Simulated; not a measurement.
# A GaN well between AlN barriers: predicting the first resolved resonance of electrons

How it was computed: unnamed code, plane waves with PAW datasets, r2SCAN. Leads and well are GaN (zinc blende 001), and the two barriers 6 planes of AlN (zinc blende 001) each, on a net of side 3.111 Å with joins as laid. T(E) is solved on steps of 12.5 meV at the wavevector of the lead's conduction edge. E₁ is the first peak that stands 70 % over the least T within 0.2 eV on each side, counted from the lead's edge (half a step before its first open grid energy); L is the number of planes times their mean spacing in the bulk crystal.

Runs in hand:

| planes in the well | L (Å) | E₁ (eV) | height of the peak |
| --- | --- | --- | --- |
| 10 | 11.5 | 0.444 | 0.93 |
| 26 | 29.9 | 0.131 | 0.61 |

Q: A further well has 20 planes, L = 23.0 Å. Take E₁ = A / (L + δ)², the law of a box with a free offset δ in its width, fit A and δ, and predict E₁.

Working: Take u = 1/√E₁: 1.501 and 2.763 eV^−½. The line through the two points has the slope (2.763 − 1.501) / (29.9 − 11.5) = 0.0686 and reaches u = 0 at L = −10.4 Å, so δ = 10.4 Å. At L = 23.0 Å, u = 0.0686 × (23.0 + 10.4) = 2.290, and E₁ = 1/u² = 0.191 eV.

Check: The run gave E₁ = 0.181 eV, so the prediction misses by +10 meV, about a grid step or less. With A = π²ħ²/2m = 37.6 eV Å² / m, the slope means m = 37.6 × 0.0686² = 0.18 mₑ along the normal. δ stands for the tails in finite walls, phase shifts and any departure from a parabola together.

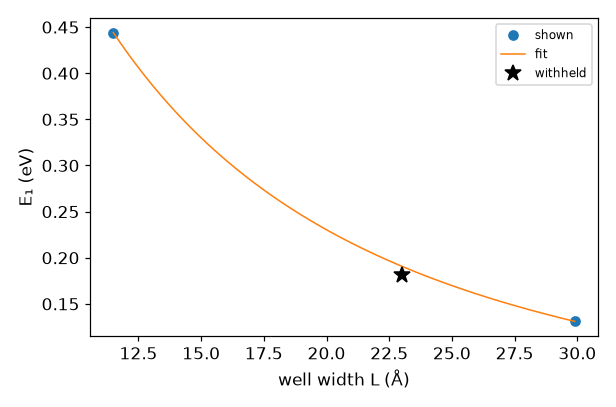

Fit and withheld run.

Caveats: Semilocal functionals make gaps too small, often by an eV or more, which enters masses and offsets. Heights are maxima on the energy grid, and narrower levels, such as those of heavy bands, can be missed. No spin-orbit coupling. Series are chosen for lead steps under 40 meV (30 for wells), a barrier that blocks and a steady trend in the rows shown; the data set holds 516 series of this kind, and not all pass.

Measured cost of this study's runs, whether or not they are used above (r2SCAN, cutoff 500 eV), all on 4 threads of Arm Neoverse V2, shared host:

| run | formula | atoms | k-mesh | wall time |
| --- | --- | --- | --- | --- |
| cell relaxation | AlN | 4 | 8×8×6 | 5 s |
| SCF and bands | AlN | 4 | 8×8×6 | 4.3 s |
| cell relaxation | GaN | 4 | 8×8×6 | 9 s |
| SCF and bands | GaN | 4 | 8×8×6 | 6.1 s |
| SCF and transmission | Al6Ga13N19 | 38 | 8×8×1 | 2.8 min |
| SCF, transmission and DOS | Al6Ga13N19 | 38 | 8×8×1 | 3.1 min |
| SCF and transmission | AlGa3N4 | 48 | 8×8×1 | 3.9 min |
| SCF and transmission | Al2Ga7N9 | 54 | 8×8×1 | 8.4 min |
